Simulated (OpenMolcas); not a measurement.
# triplet AlH at 6 levels

We compute a comparison of 6 runs (ROHF/6-311G, U-r2SCAN/6-311G, UB3LYP/6-311G, UPBE/6-311G, USVWN5/6-311G, ROCCSD(T)/6-311G) of triplet AlH. 

The results are computed with OpenMolcas 26.06.

### 1 The molecule

The species is AlH (2 atoms), meant as a triplet with charge 0. As SMILES of the parent species, `[AlH]`. Geometry: relaxed at PBE0-D4/def2-TZVP. That shape belongs to the parent species and isn't relaxed for this state.

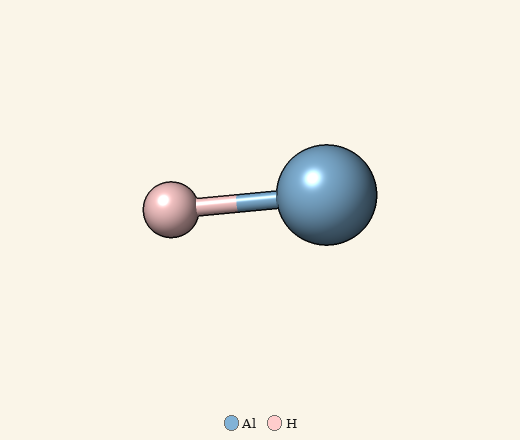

Viewed from a chosen angle; aluminium light blue, hydrogen pink.

### 2 The energy at ROHF/6-311G (run 1)

The input, struct.xyz:

```xyz
2

Al     0.000000     0.000000    -0.025640
H      0.000000     0.000000     1.639110
```

The input, step1.input:

```
&gateway
baslib
$CurrDir
coord
struct.xyz
basis
6-311G
group
NoSym
&seward
&scf
uhf
spin
3
prorbitals
1 1
&rasscf
fileorb
$Project.UnaOrb
spin
3
nactel
2 0 0
inactive
6
ras2
2
outorbitals
Canonical
orblisting
Nothing
```

The basis set 6-311G is read from a file made from the Basis Set Exchange's data (not shown).

Started as:

```sh
$ export MOLCAS_MEM=1860
$ pymolcas step1.input > step1.log
```

The program printed:

```text
--- Start Module: gateway ---
[...]
--- Stop Module: gateway /rc=_RC_ALL_IS_WELL_ ---
[...]
      Basis functions           24
[...]
--- Start Module: scf ---
[...]
       Convergence after  22 Iterations
[...]
::    Total SCF energy                               -242.4014267146
[...]
      Total spin, S                                     1.0022734824
[...]
--- Stop Module: scf /rc=_RC_ALL_IS_WELL_ ---
--- Start Module: rasscf ---
[...]
      Number of active orbitals                  2
[...]
      Spin quantum number                      1.0
[...]
      Active orbitals                            2
[...]
      Number of CSFs                             1
[...]
      Number of root(s) required                 1
[...]
      Convergence after 10 iterations
[...]
      printout of CI-coefficients larger than  0.05 for root  1
      energy=    -242.400422
      conf/sym  11     Coeff  Weight
             1  uu   1.00000 1.00000
      Natural orbitals and occupation numbers for root  1
      sym 1:   1.000000   1.000000
      ************************************************************************************************************************
      *                                                    Final results                                                     *
[...]
::    RASSCF root number  1 Total energy:   -242.40042204
[...]
      Total electronic charge=   14.000000
      Total            charge=   -0.000000
[...]
      Dipole Moment (debye):
      Origin of the operator (angstrom)=    0.0000    0.0000    0.0343
                   X=  7.0037E-08               Y= -5.0931E-09               Z= -1.2735E+00           Total=  1.2735E+00
      Quadrupole Moment (debye*angstrom):
[...]
--- Stop Module: rasscf /rc=_RC_ALL_IS_WELL_ ---
[...]
```

Wall time 2.2 s (1 thread of Arm Neoverse V2, shared host); peak memory 0.37 GiB.

### 3 A single-point energy at U-r2SCAN/6-311G (run 2)

struct.xyz is that of step 2.

The input, mol.input:

```
* AlH Kohn-Sham DFT
>>> EXPORT MOLCAS_PRINT=2

&GATEWAY
 BASLIB = $CurrDir
 COORD = struct.xyz
 BASIS = 6-311G
 GROUP = NoSym

&SEWARD
 GRIDINPUT
 Grid=UltraFine
 End of Grid

&SCF
 UHF
 SPIN = 3
 KSDFT = 2
 1.0 MGGA_X_R2SCAN
 1.0 MGGA_C_R2SCAN
 THRESHOLDS = 1e-10 1e-07 1e-07 1e-05
 PRORBITALS = 1 1
```

The basis set 6-311G is read from a file made from the Basis Set Exchange's data (not shown).

Started as:

```sh
$ export MOLCAS_MEM=1860
$ pymolcas mol.input > mol.log
```

The program printed:

```text
--- Start Module: gateway ---
[...]
--- Stop Module: gateway /rc=_RC_ALL_IS_WELL_ ---
--- Start Module: seward ---
[...]
      Basis functions           24
--- Stop Module: seward /rc=_RC_ALL_IS_WELL_ ---
--- Start Module: scf ---
[...]
       Convergence after  40 Iterations
[...]
::    Total KS-DFT energy                            -242.8783228341
[...]
      Total spin, S                                     1.0009603028
[...]
      Total electronic charge=   14.000000
      Total            charge=   -0.000000
[...]
      Dipole Moment (debye):
      Origin of the operator (angstrom)=    0.0000    0.0000    0.0343
                   X= -2.9908E-12               Y=  2.8503E-13               Z= -8.2245E-01           Total=  8.2245E-01
      Quadrupole Moment (debye*angstrom):
[...]
--- Stop Module: scf /rc=_RC_ALL_IS_WELL_ ---
[...]
```

Wall time 11 s (1 thread of Arm Neoverse V2, shared host); peak memory 0.37 GiB.

Run 3 isn't shown in full; the table further down has it.

### 4 A single-point energy at UPBE/6-311G (run 4)

struct.xyz is that of step 3.

The input, mol.input:

```
&GATEWAY
 BasLib=$CurrDir
 Coord=struct.xyz
 Basis=6-311G
 Group=NoSym

&SEWARD
 GridInput
 Grid=UltraFine
 End of Grid

&SCF
 UHF
 Spin=3
 KSDFT=PBE
 Thresholds=1e-10 1e-07 1e-07 1e-05
 PrOrbitals=1 1
```

The basis set 6-311G is read from a file made from the Basis Set Exchange's data (not shown).

Started as:

```sh
$ export MOLCAS_MEM=1860
$ pymolcas mol.input > mol.log
```

The program printed:

```text
--- Start Module: gateway ---
[...]
--- Stop Module: gateway /rc=_RC_ALL_IS_WELL_ ---
--- Start Module: seward ---
[...]
      Basis functions           24
--- Stop Module: seward /rc=_RC_ALL_IS_WELL_ ---
--- Start Module: scf ---
[...]
       Convergence after  32 Iterations
[...]
::    Total KS-DFT energy                            -242.7683394603
[...]
      Total spin, S                                     1.0004145875
[...]
      Total electronic charge=   14.000000
      Total            charge=   -0.000000
[...]
      Dipole Moment (debye):
      Origin of the operator (angstrom)=    0.0000    0.0000    0.0343
                   X=  9.4954E-16               Y=  8.2116E-16               Z= -6.2922E-01           Total=  6.2922E-01
      Quadrupole Moment (debye*angstrom):
[...]
--- Stop Module: scf /rc=_RC_ALL_IS_WELL_ ---
[...]
```

Run time: 6.3 s. Hardware: 1 thread of Arm Neoverse V2, shared host; peak memory 0.37 GiB.

Run 5 isn't shown in full; the table further down has it.

### 5 A single-point energy at ROCCSD(T)/6-311G (run 6)

struct.xyz is that of step 4.

The input, mol.inp:

```
* AlH CCSD(T)
>>> EXPORT MOLCAS_PRINT=2

&GATEWAY
 BasLib
 $CurrDir
 Coord
 struct.xyz
 Basis
 6-311G
 Group
 NoSym

&SEWARD

&SCF
 UHF
 Spin
 3
 Thresholds
 1e-10 1e-07 1e-07 1e-05
 PrOrbitals
 1 1

&RASSCF
 FileOrb
 $Project.UnaOrb
 Spin
 3
 Nactel
 2 0 0
 Inactive
 6
 Ras2
 2
 OutOrbitals
 Canonical
 OrbListing
 Nothing

&MOTRA
 JobIph
 Frozen
 5

&CCSDT
 CCT
 Triples
 3
 Iterations
 80
 Accuracy
 1e-08
 Extrapolation
 5 4
```

The basis set 6-311G is read from a file made from the Basis Set Exchange's data (not shown).

Started as:

```sh
$ export MOLCAS_MEM=1860
$ pymolcas mol.inp > mol.log
```

The program printed:

```text
--- Start Module: gateway ---
[...]
--- Stop Module: gateway /rc=_RC_ALL_IS_WELL_ ---
[...]
      Basis functions           24
[...]
       Convergence after  24 Iterations
[...]
::    Total SCF energy                               -242.4014267146
[...]
      Total spin, S                                     1.0022734741
[...]
      Number of active orbitals                  2
[...]
      Spin quantum number                      1.0
[...]
      Active orbitals                            2
[...]
      Number of CSFs                             1
[...]
      Number of root(s) required                 1
[...]
      Convergence after 10 iterations
[...]
      printout of CI-coefficients larger than  0.05 for root  1
      energy=    -242.400422
      conf/sym  11     Coeff  Weight
             1  uu   1.00000 1.00000
      Natural orbitals and occupation numbers for root  1
      sym 1:   1.000000   1.000000
      ************************************************************************************************************************
      *                                                    Final results                                                     *
[...]
::    RASSCF root number  1 Total energy:   -242.40042204
[...]
      Total electronic charge=   14.000000
      Total            charge=   -0.000000
[...]
      Dipole Moment (debye):
      Origin of the operator (angstrom)=    0.0000    0.0000    0.0343
                   X= -7.1624E-08               Y=  2.8010E-09               Z= -1.2735E+00           Total=  1.2735E+00
      Quadrupole Moment (debye*angstrom):
[...]
--- Start Module: motra ---
[...]
      *** WARNING: Default frozen orbitals is overwritten by user input.
      *** Default values:   2
[...]
--- Stop Module: motra /rc=_RC_ALL_IS_WELL_ ---
--- Start Module: ccsdt ---
[...]
      Convergence after                    16  Iterations
      Total energy (diff) :    -242.43222117       0.00000001
[...]
 METHOD                       : CCSD+T(CCSD)+<T3(1)WT1>+<T3(1)UT2> = CCSD(T)
[...]
       CCSD     =      -242.4322211682841
[...]
--- Stop Module: ccsdt /rc=_RC_ALL_IS_WELL_ ---
[...]
```

It took 2.3 s on 1 thread of Arm Neoverse V2, shared host; peak memory 0.37 GiB.

### 6 The series

```
run             level  integration grid  SCF convergence threshold  energy (Eh)  dipole moment (D)  wall time
  1       ROHF/6-311G                 –                          –  -242.400422               1.27      2.2 s
  2   U-r2SCAN/6-311G         UltraFine                      1e-10  -242.878323               0.82       11 s
  3     UB3LYP/6-311G         UltraFine                      1e-10  -242.928311               0.76      5.7 s
  4       UPBE/6-311G         UltraFine                      1e-10  -242.768339               0.63      6.3 s
  5     USVWN5/6-311G         UltraFine                      1e-10  -241.841232               0.54      5.4 s
  6  ROCCSD(T)/6-311G                 –                      1e-10  -242.432686                  –      2.3 s
```

### 7 What came out

```
             quantity          value
  run 6: total energy  -242.43269 Eh
run 6: (T) correction      -0.46 mEh
```

What this shows: Over runs 1, 2, 3, 4, 5 the dipole moment (its size) runs from 0.54 D (USVWN5/6-311G) to 1.27 D (ROHF/6-311G). Totals of different functionals can't be ranked against each other. All runs together took 32 s, the longest 11 s.
